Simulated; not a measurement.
## 2H-WSSe bilayer, 2H (AA'): dipole of the cell against applied field, fitted and tested on a withheld row

System: 2H-WSSe bilayer, 2H (AA'), 2 Se, 2 W and 2 S in the cell. Cell as run: a = 3.218, b = 3.218, c = 27.501 Å, angles 90.0, 90.0, 120.0°, 6 atoms. From the study “2H-WSSe bilayer (2H stacking) in a perpendicular field”.

Method: plane-wave DFT, PBE-D3(BJ), built-in PAW; response to a field along the normal, atoms held. The program's warnings: xc potential rough in thin density. Semilocal functionals give gaps that are too small, and excitons are not included. Spin-orbit coupling is left out, which matters for the bands of elements this heavy.

The table, with one value held back:

```csv
applied field (V/Å),dipole of the cell (e·Å)
-0.1,-0.1220
0,?
0.1,-0.0153
0.2,0.0381
0.3,0.0916
```

Q: Fit the rows given and predict the dipole of the cell at applied field = 0 V/Å.

**Law.** In a weak field the induced dipole is proportional to the field, so the points should lie on a straight line whose intercept is the permanent dipole. In symbols, p = c0 + c1 F, with dipole of the cell in e·Å.

**Fit.** Least squares on 4 rows: the means are 0.125 for F and -0.0019 for the value; the sums about the means are Sxx = 0.0875 and Sxy = 0.04672. So c1 = Sxy/Sxx = 0.533943 and c0 = -0.0019 − c1 × 0.125 = -0.068643.

```csv
applied field (V/Å),computed,fit,computed − fit
-0.1,-0.1220,-0.12204,0.00004
0.1,-0.0153,-0.01525,-0.00005
0.2,0.0381,0.03815,-0.00005
0.3,0.0916,0.09154,0.00006
```

The slope, 0.534 e Å²/V, is the response of the cell; times 14.40 eV Å it is a polarisability volume α of 7.69 Å³. Over the cell's area of 8.97 Å², 4πα/A = 10.8 Å, which in a slab model is d (1 − 1/ε).

**Prediction.** At applied field = 0 V/Å the law predicts -0.06864 e·Å. The computed value is -0.0687 e·Å, within one unit of its last digit of the prediction. The row lies between fitted rows, so this is an interpolation. The miss is of the size of the rounding of the printed values.

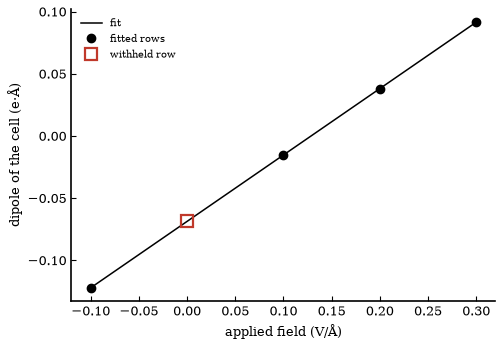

The rows, the fitted law and the withheld row.

Measured cost of this study's runs, whether or not they are used above (PBE-D3(BJ), WSeS, 6 atoms, k-mesh 18×18×1, cutoff 420 eV), all on 2 threads of Arm Neoverse N1, shared host:

| run | runs | wall time |
| --- | --- | --- |
| SCF, bands and DOS | 1 | 79 s |
| SCF and bands | 4 | 80 to 82 s each |

[Logs are printed without paths, hosts, clocks, repeated set-up lines and the standing remarks that a program may print on its own settings, such as how far it seeks lower states.]

[Hosts, paths, dates, database ids (printed as entryN), source tags and the programs' standing remarks are cut or masked in the printed files.]

[Maps of the electrostatic potential energy from the program leave out the sawtooth potential of an applied field or a dipole correction, so their vacuum need not be flat; planar profiles and work functions include it.]
